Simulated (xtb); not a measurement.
# AlBr2 (SMILES [Br][Al][Br]) at GFN1-xTB

Aim: the vertical ionisation energy of AlBr2 at GFN1-xTB, from 2 runs. 

The results are computed with xtb 6.7.1.

9 further runs of the same task are left out: 9 set aside as unsound or not needed.

## (1) The structure to begin with

The species is AlBr2 (3 atoms), meant as a doublet with charge 0. As SMILES, `[Br][Al][Br]`. Geometry: relaxed at PBE0-D4/def2-TZVP.

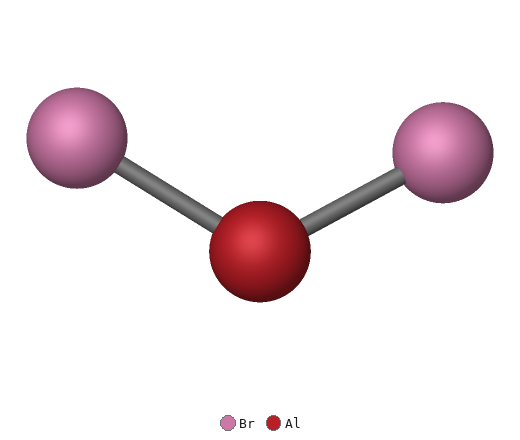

Viewed from a chosen angle; bromine pink, aluminium red.

## (2) Energy and gradient at GFN1-xTB

File mol.xyz:

```xyz
3

Br     0.60700     1.79980     0.51940
Al     0.56900    -0.45190     0.26520
Br    -1.18690    -1.41270    -0.79780
```

Started as:

```bash
$ xtb mol.xyz -u 1 --gfn1 --grad > xtb.out 2> xtb.err
```

Standard output:

```text
* xtb version 6.7.1
[...]
[WARNING] Please study the warnings concerning your input carefully
-1- prog_main_parseArguments: The use of '--gfn1' is discouraged, please use '--gfn 1' next time
########################################################################
[...]
          :  # basis functions                  30          :
[...]
          :  # electrons                        17          :
[...]
          :  Hamiltonian                  GFN1-xTB          :
[...]
          :  net charge                          0          :
          :  unpaired electrons                  1          :
[...]
   *** convergence criteria satisfied after 9 iterations ***
[...]
         ::                     SUMMARY                     ::
         :::::::::::::::::::::::::::::::::::::::::::::::::::::
         :: total energy              -9.149603631843 Eh    ::
         :: gradient norm              0.057456443242 Eh/a0 ::
         :: HOMO-LUMO gap              5.450833224788 eV    ::
         ::.................................................::
         :: SCC energy                -9.175999327972 Eh    ::
         :: -> electrostatic           0.002829032501 Eh    ::
         :: repulsion energy           0.027537531945 Eh    ::
         :: dispersion energy         -0.001141835816 Eh    ::
         :: halogen bond corr.         0.000000000000 Eh    ::
         :: add. restraining           0.000000000000 Eh    ::
         :: total charge              -0.000000000000 e     ::
         :::::::::::::::::::::::::::::::::::::::::::::::::::::
[...]
         9        1.0000           -0.3616570              -9.8412 (HOMO)
        10                         -0.1613426              -4.3904 (LUMO)
[...]
     #   Z sym  total        # sym  WBO       # sym  WBO       # sym  WBO
 ---------------------------------------------------------------------------
     1  35 Br   1.470 --     2 Al   1.359     3 Br   0.111
     2  13 Al   2.719 --     1 Br   1.359     3 Br   1.359
     3  35 Br   1.470 --     2 Al   1.359     1 Br   0.111
 ---------------------------------------------------------------------------
[...]
          | TOTAL ENERGY               -9.149603631843 Eh   |
          | GRADIENT NORM               0.057456443242 Eh/α |
          | HOMO-LUMO GAP               5.450833224788 eV   |
           -------------------------------------------------
[...]
```

Standard error:

```text
normal termination of xtb
```

Run time: 0.021 s. Hardware: 1 thread of AMD EPYC 9R45 (Zen 5), shared host.

## (3) The singlet cation, same level

File in.coord:

```
$coord angs
     0.6070000     1.7998000     0.5194000  Br
     0.5690000    -0.4519000     0.2652000  Al
    -1.1869000    -1.4127000    -0.7978000  Br
$end
```

Started as:

```bash
$ xtb in.coord -c 1 --gfn 1 --json --grad > xtb.out
```

Standard output:

```text
* xtb version 6.7.1
[...]
          :  # basis functions                  30          :
[...]
          :  # electrons                        16          :
[...]
          :  Hamiltonian                  GFN1-xTB          :
[...]
          :  net charge                          1          :
          :  unpaired electrons                  0          :
[...]
   *** convergence criteria satisfied after 10 iterations ***
[...]
         ::                     SUMMARY                     ::
         :::::::::::::::::::::::::::::::::::::::::::::::::::::
         :: total energy              -8.655398455816 Eh    ::
         :: gradient norm              0.026220059671 Eh/a0 ::
         :: HOMO-LUMO gap              2.226949328338 eV    ::
         ::.................................................::
         :: SCC energy                -8.681794151945 Eh    ::
         :: -> electrostatic           0.129370292990 Eh    ::
         :: repulsion energy           0.027537531945 Eh    ::
         :: dispersion energy         -0.001141835816 Eh    ::
         :: halogen bond corr.         0.000000000000 Eh    ::
         :: add. restraining           0.000000000000 Eh    ::
         :: total charge               1.000000000000 e     ::
         :::::::::::::::::::::::::::::::::::::::::::::::::::::
[...]
         8        2.0000           -0.7151841             -19.4611 (HOMO)
         9                         -0.6333452             -17.2342 (LUMO)
[...]
     #   Z sym  total        # sym  WBO       # sym  WBO       # sym  WBO
 ---------------------------------------------------------------------------
     1  35 Br   1.677 --     2 Al   1.497     3 Br   0.180
     2  13 Al   2.994 --     1 Br   1.497     3 Br   1.497
     3  35 Br   1.677 --     2 Al   1.497     1 Br   0.180
 ---------------------------------------------------------------------------
[...]
          | TOTAL ENERGY               -8.655398455816 Eh   |
          | GRADIENT NORM               0.026220059671 Eh/α |
          | HOMO-LUMO GAP               2.226949328338 eV   |
           -------------------------------------------------
[...]
```

Standard error:

```text
normal termination of xtb
```

It took 0.021 s on 1 thread of AMD EPYC 9R45 (Zen 5), shared host.

## (4) What came out

Level: GFN1-xTB.

| quantity | value |
| --- | --- |
| doublet AlBr2: total energy | -9.14960 Eh |
| doublet AlBr2: dipole moment | 3.69 D |
| doublet AlBr2: HOMO energy (partly filled) | -9.84 eV |
| doublet AlBr2: LUMO energy | -4.39 eV |
| doublet AlBr2: dispersion energy | -3.00 kJ/mol |
| doublet AlBr2: largest force on an atom | 1.821 eV/Å |
| singlet cation: total energy | -8.65540 Eh |
| singlet cation: HOMO energy | -19.46 eV |
| singlet cation: LUMO energy | -17.23 eV |
| singlet cation: HOMO–LUMO gap | 2.23 eV |
| singlet cation: dispersion energy | -3.00 kJ/mol |
| singlet cation: largest force on an atom | 1.096 eV/Å |
| vertical ionisation energy (to the singlet cation) | 13.448 eV |

Removing an electron at fixed nuclei costs 13.45 eV (1298 kJ/mol). The largest force (doublet AlBr2) is 1.82 eV/Å: the shape isn't a stationary point for this species at this level. Only the singlet of the ionised species was computed; a triplet could lie lower. xTB total energies overstate such differences by several eV unless an empirical shift is taken off; none is applied here.
